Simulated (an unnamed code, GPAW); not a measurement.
# A 6-layer slab of Mo(100): simulated STM images, part 2 of 3

Wanted: filled- and empty-state images of a 6-layer slab of Mo(100), with its work function.

GPAW 26.7.0 and the unnamed code; unnamed-code plane waves; slab in vacuum with a dipole correction, relaxation (the session's first sound run).

So far: Starting point; Relaxation.

## Step 2: Relaxation (continued)

The valence density, planar mean oscillates, so the rows of the table below give means over windows of 1.6 Å about each position, cut where the curve ends. Its maxima inside the range that stand out by 2 % of the span (Å: e/Å³): 7.0: 1.16, 8.6: 1.18, 10.2: 1.18, 11.7: 1.18, 13.4: 1.19, 14.7: 1.18. Its minima: 7.7: 0.567, 9.3: 0.547, 10.9: 0.566, 12.5: 0.491, 14.0: 0.762.

Table of valence density, planar mean by z; means over each step:

| z (Å) | valence density, planar mean (e/Å³) |
| --- | --- |
| 2.40 | 7.2e-5 |
| 4.00 | 0.00223 |
| 5.60 | 0.100 |
| 7.20 | 0.862 |
| 8.80 | 0.891 |
| 10.40 | 0.902 |
| 12.00 | 0.871 |
| 13.60 | 0.980 |
| 15.20 | 0.667 |
| 16.80 | 0.0165 |
| 18.40 | 5.0e-4 |
| 20.00 | 1.6e-5 |

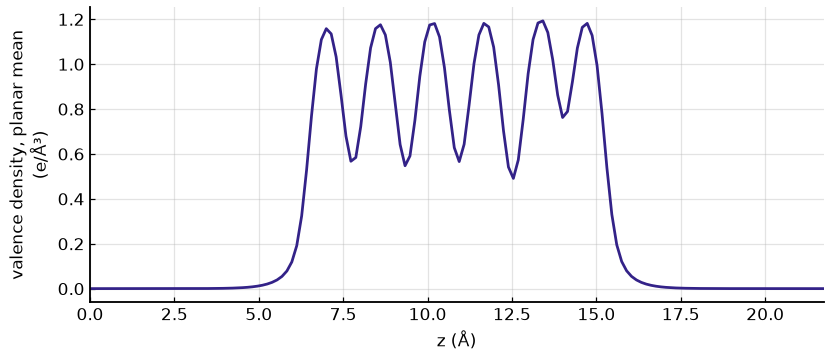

Valence density, planar mean, plotted against z.

The relaxation lowered the energy of the cell by 0.146 eV.

## Step 3: Plane waves, PBE

With the geometry fixed, the planar mean of the potential gives the vacuum level on each side.

This step: GPAW, PAW setups; slab in vacuum (GPAW 26.7.0).

File run.py:

```python
import json
import numpy as np
from ase import Atoms
from ase.dft.stm import STM
from gpaw import GPAW, PW

slab = Atoms(
    ['Mo', 'Mo', 'Mo', 'Mo', 'Mo', 'Mo'],
    positions=[
        [1.57500, 1.57500, 7.00000],
        [0.00000, 0.00000, 8.57500],
        [1.57500, 1.57500, 10.15000],
        [-0.00000, 0.00000, 11.70678],
        [1.57500, 1.57500, 13.34386],
        [-0.00000, 0.00000, 14.73171]],
    cell=[[3.15, 0.0, 0.0], [0.0, 3.15, 0.0], [0.0, 0.0, 21.875]],
    pbc=[True, True, False])

slab.calc = GPAW(mode=PW(400), xc='PBE', kpts={'size': (10, 10, 1), 'gamma': True},
                 occupations={'name': 'fermi-dirac', 'width': 0.1}, nbands='140%',
                 convergence={'density': 1e-05}, maxiter=200,
                 poissonsolver={'dipolelayer': 'xy'},
                 symmetry={'tolerance': 1e-3}, txt='slab.txt')
result = {}
energy = slab.get_potential_energy()
fermi = slab.calc.get_fermi_level()
v = slab.calc.get_electrostatic_potential().mean((0, 1)) - fermi
n = slab.calc.get_pseudo_density().mean((0, 1))
L = slab.cell[2, 2]
z = np.arange(len(v)) * L / len(v)
low, high = slab.positions[:, 2].min(), slab.positions[:, 2].max()
below, above = np.interp([low - 4.8, high + 4.8], z, v)
slopes = [np.interp(x, z, np.gradient(v, z)) for x in (low - 4.8, high + 4.8)]
eps = np.array([[slab.calc.get_eigenvalues(k, s) for k in range(len(slab.calc.get_ibz_k_points()))]
                for s in range(slab.calc.get_number_of_spins())]) - fermi
top, bottom = eps[eps < 0].max(), eps[eps > 0].min()
dipole = slab.get_dipole_moment()[2]
print(f'energy {energy:.4f} eV, Fermi level {fermi:.4f} eV, dipole {dipole:.5f} e A')
print(f'potential 4.8 A off the faces, from the Fermi level: lower {below:.4f} eV, upper {above:.4f} eV')
print(f'slope of the potential there: lower {slopes[0]:.5f}, upper {slopes[1]:.5f} eV/A')
print(f'nearest levels on the mesh: {top:.4f} and {bottom:.4f} eV')
print('magnetic moment', round(slab.get_magnetic_moment(), 3))
result.update(energy=energy, fermi=fermi, dipole=dipole, below=below, above=above, slopes=slopes, edges=[top, bottom],
              z=z.tolist(), v=v.tolist(), n=n.tolist(), positions=slab.positions.tolist(),
              forces=slab.get_forces(apply_constraint=False).tolist(), moments=slab.get_magnetic_moments().tolist())

# Images need the states of the whole zone, up to time reversal
slab.calc = slab.calc.fixed_density(symmetry={'point_group': False}, txt='states.txt',
                                    convergence={'bands': 'CBM+1.3'})
stm = STM(slab)
result['stm'] = []
for bias in [-1.0, 1.0]:
    height = high + 4.0
    current = stm.get_averaged_current(bias, height)
    x, y, h = stm.scan(bias, current)
    i, f = divmod(height / L * stm.ldos.shape[2], 1)
    I = abs((1 - f) * stm.ldos[:, :, int(i)] + f * stm.ldos[:, :, int(i) + 1])
    print(f'bias {bias} V: mean current at 4.0 A {current:.4e}, corrugation {np.ptp(h):.4f} A')
    result['stm'].append(dict(bias=bias, current=current, h=(h - high).tolist(), I=I.tolist()))
json.dump(result, open('result.json', 'w'))
```

Command:

```bash
$ OMP_NUM_THREADS=1 OPENBLAS_NUM_THREADS=1 python run.py
```

Numbers of over 12 decimals in the logs are rounded to 6 here.

Output:

```text
energy -63.3016 eV, Fermi level 3.6429 eV, dipole 0.00246 e A
potential 4.8 A off the faces, from the Fermi level: lower 3.9169 eV, upper 3.8718 eV
slope of the potential there: lower -0.00260, upper 0.00237 eV/A
nearest levels on the mesh: -0.0002 and 0.0027 eV
magnetic moment 0.0
bias -1.0 V: mean current at 4.0 A 5.6878e-05, corrugation 0.0192 A
bias 1.0 V: mean current at 4.0 A 1.5598e-04, corrugation 0.0556 A
```

Numbers from this step:

| Quantity | Value |
| --- | --- |
| dipole along the normal | 0.002462 e·Å |
| levels nearest the Fermi level on the mesh | -1.68e-4, 0.002672 eV from the Fermi level |
| upper work function | 3.872 eV |
| lower work function | 3.917 eV |
| corrugation -1 | 0.01923 Å |
| corrugation 1 | 0.05555 Å |

The electrostatic potential energy of an electron (without an applied field's), less the Fermi level, planar mean oscillates, so the rows of the table below give means over windows of 1.56 Å about each position, cut where the curve ends. Its maxima inside the range that stand out by 2 % of the span (Å: eV): 7.8: -7.31, 9.4: -7.81, 10.9: -7.92, 12.5: -6.91, 14.1: -10.7. Its minima: 7.0: -19.0, 8.5: -19.5, 10.1: -19.5, 11.7: -19.5, 13.3: -19.8, 14.7: -19.4.

Electrostatic potential energy of an electron (without an applied field's), less the Fermi level, planar mean against z; means over each step:

| z (Å) | electrostatic potential energy of an electron (without an applied field's), less the Fermi level, planar mean (eV) |
| --- | --- |
| 0.78 | 3.92 |
| 2.34 | 3.92 |
| 3.90 | 3.85 |
| 5.46 | 1.94 |
| 7.02 | -12.3 |
| 8.58 | -13.3 |
| 10.14 | -13.5 |
| 11.70 | -13.3 |
| 13.26 | -13.7 |
| 14.82 | -12.6 |
| 16.38 | 2.37 |
| 17.94 | 3.82 |
| 19.50 | 3.87 |
| 21.06 | 3.87 |

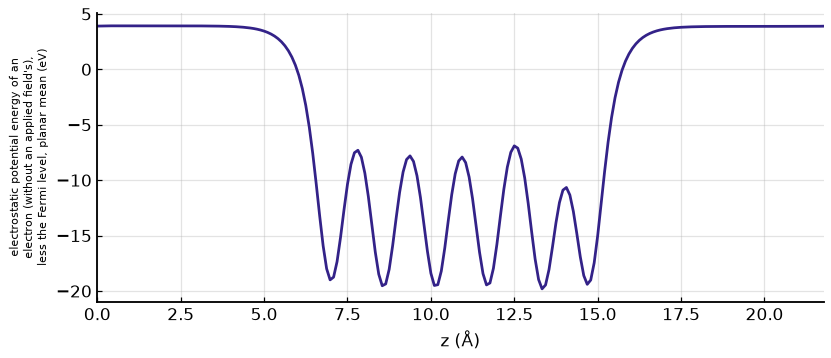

Electrostatic potential energy of an electron (without an applied field's), less the Fermi level, planar mean, plotted against z.

The pseudo valence density, planar mean oscillates, so the rows of the table below give means over windows of 2 Å about each position, cut where the curve ends. Its maxima inside the range that stand out by 2 % of the span (Å: e/Å³): 7.1: 1.40, 8.5: 1.45, 10.2: 1.44, 11.7: 1.45, 13.3: 1.48, 14.8: 1.44. Its minima: 7.7: 0.502, 9.4: 0.481, 10.8: 0.513, 12.5: 0.443, 14.0: 0.643.

Table of pseudo valence density, planar mean by z; means over each step:

| z (Å) | pseudo valence density, planar mean (e/Å³) |
| --- | --- |
| 2 | 4.0e-5 |
| 4 | 0.00280 |
| 6 | 0.354 |
| 8 | 0.945 |
| 10 | 0.833 |
| 12 | 0.836 |
| 14 | 1.07 |
| 16 | 0.188 |
| 18 | 0.00152 |
| 20 | 2.0e-5 |

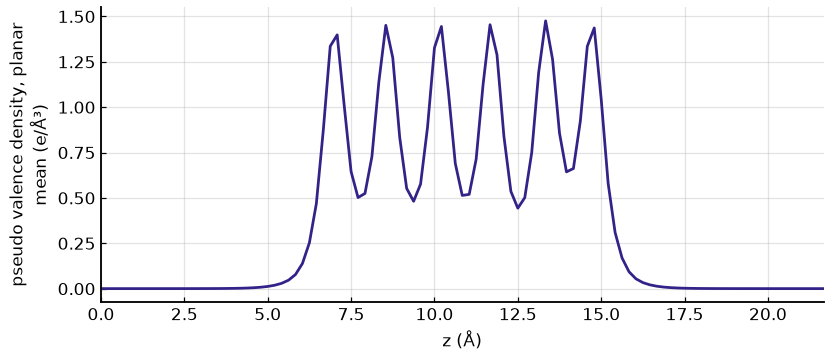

Pseudo valence density, planar mean against z.

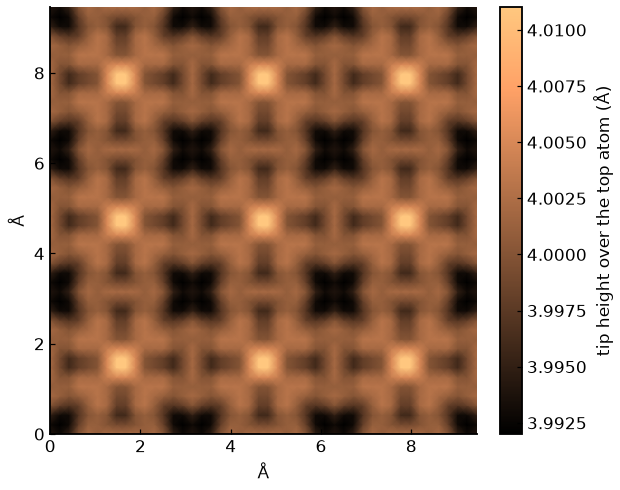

Tip height over the top atom over a1 and a2. Sample bias -1 V, constant current at the mean current 4.0 Å over the top atom. The cell is repeated, with its origin at the lower left corner.

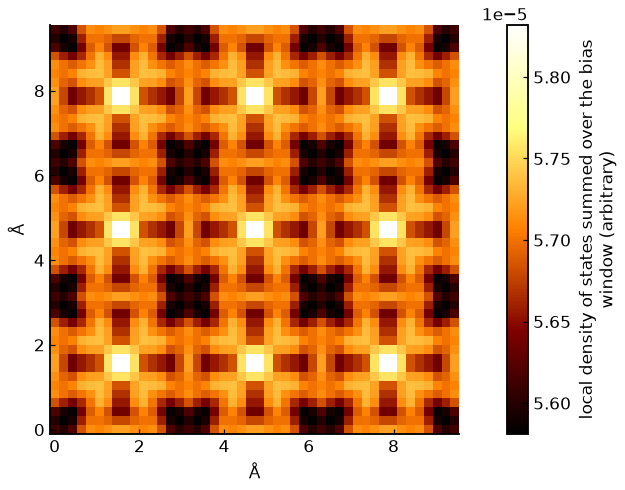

Local density of states summed over the bias window over a1 and a2. Sample bias -1 V, constant height 4.0 Å over the top atom. The cell is repeated, with its origin at the lower left corner.

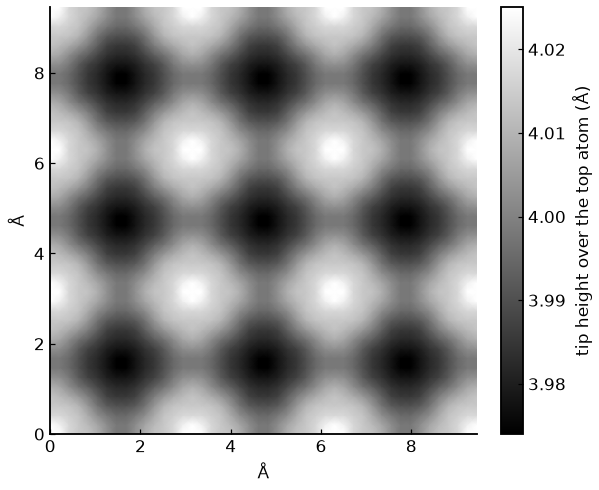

Tip height over the top atom over a1 and a2. Sample bias 1 V, constant current at the mean current 4.0 Å over the top atom. The cell is repeated, with its origin at the lower left corner.

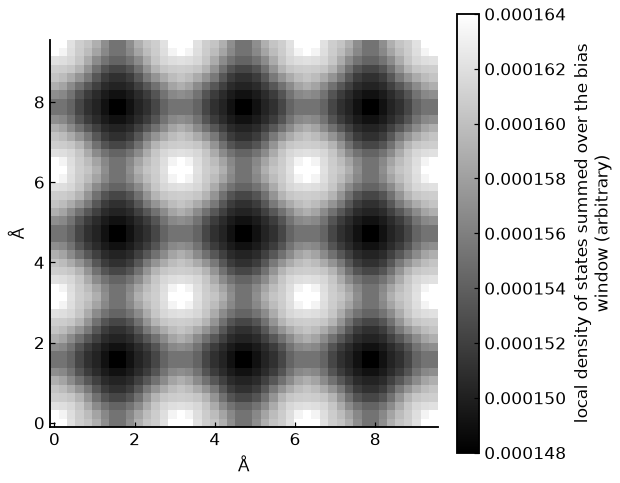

Local density of states summed over the bias window over a1 and a2. Sample bias 1 V, constant height 4.0 Å over the top atom. The cell is repeated, with its origin at the lower left corner.

Force by atom:

| atom | x (eV/Å) | y (eV/Å) | z (eV/Å) | size |
| --- | --- | --- | --- | --- |
| Mo1 | 0.00 | 0.00 | 1.48 | 1.48 |
| Mo2 | 0.00 | 0.00 | -1.59 | 1.59 |
| Mo3 | 0.00 | 0.00 | 0.13 | 0.13 |
| Mo4 | 0.00 | 0.00 | 0.00 | 0.00 |
| Mo5 | 0.00 | 0.00 | -0.04 | 0.04 |
| Mo6 | 0.00 | 0.00 | 0.02 | 0.02 |

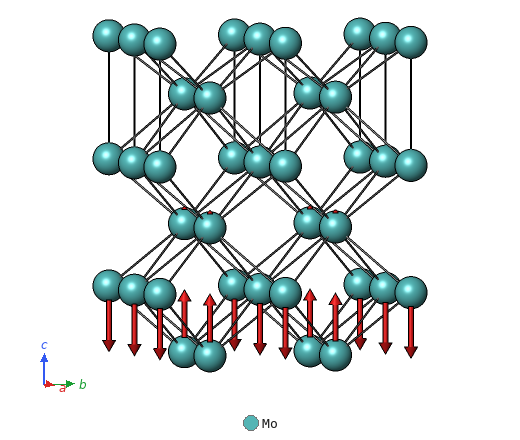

Force as arrows, the longest 1.59 eV/Å. 2×2×1 cells are drawn. Some periodic images of atoms are drawn too.

The potential is flat to 0.003 eV/Å where it is read, so the vacuum is wide enough. The geometry is the other program's minimum; here the largest force on a free atom is 0.037 eV/Å.

(Part 2 of 3 ends here.)

[Logs are printed without paths, hosts, clocks, repeated set-up lines and the standing remarks that a program may print on its own settings, such as how far it seeks lower states.]

[Hosts, paths, dates, database ids (printed as entryN), source tags and the programs' standing remarks are cut or masked in the printed files.]
